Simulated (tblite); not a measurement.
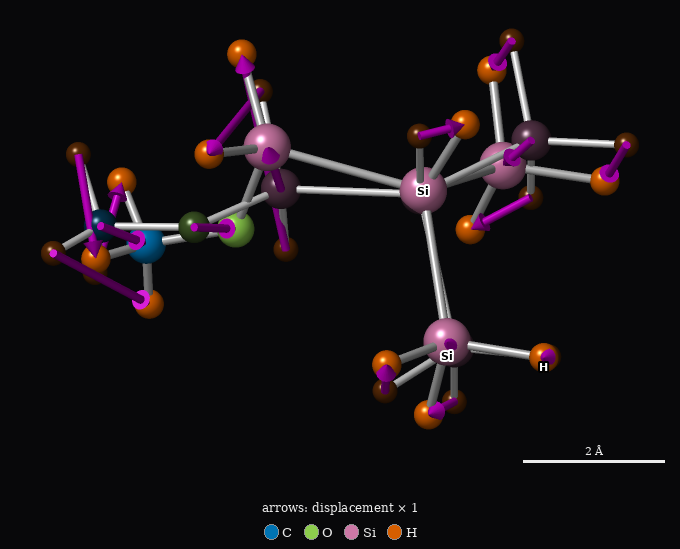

This is a relaxation of CH$_{12}$OSi$_{4}$. The starting structure is drawn faded, the final one solid; purple arrows show the displacements, at their true length. The two geometries are superimposed by the best rigid fit.

Style: ball-and-stick. Shown at a tilt.

Level of theory: GFN2-xTB geometry optimisation, gas phase (tblite 0.8.0). 

**What did the optimiser do to the structure, and how much energy did it gain?**

The atom that moves furthest after the best rigid fit is an H atom (3.33 Å). By element the largest moves are H 3.33 Å, Si 1.22 Å, C 1.18 Å, O 1.13 Å. Some distances before and after: Si–Si 2.259 → 2.333 Å, Si–Si 2.283 → 2.333 Å, C–O 1.432 → 1.390 Å, O–Si 1.655 → 1.631 Å. Among the angles between lasting bonds that change: O–Si–Si 110.5° → 95.7°, Si–Si–H 110.3° → 119.4°, C–O–Si 118.3° → 127.0°. Among other motions, groups turn about Si–Si by about 120°. The energy falls by 0.395 eV in 273 geometry steps. The run took 9.5 s on 1 thread of Intel(R) Xeon(R) Processor @ 2.50GHz (shared host).
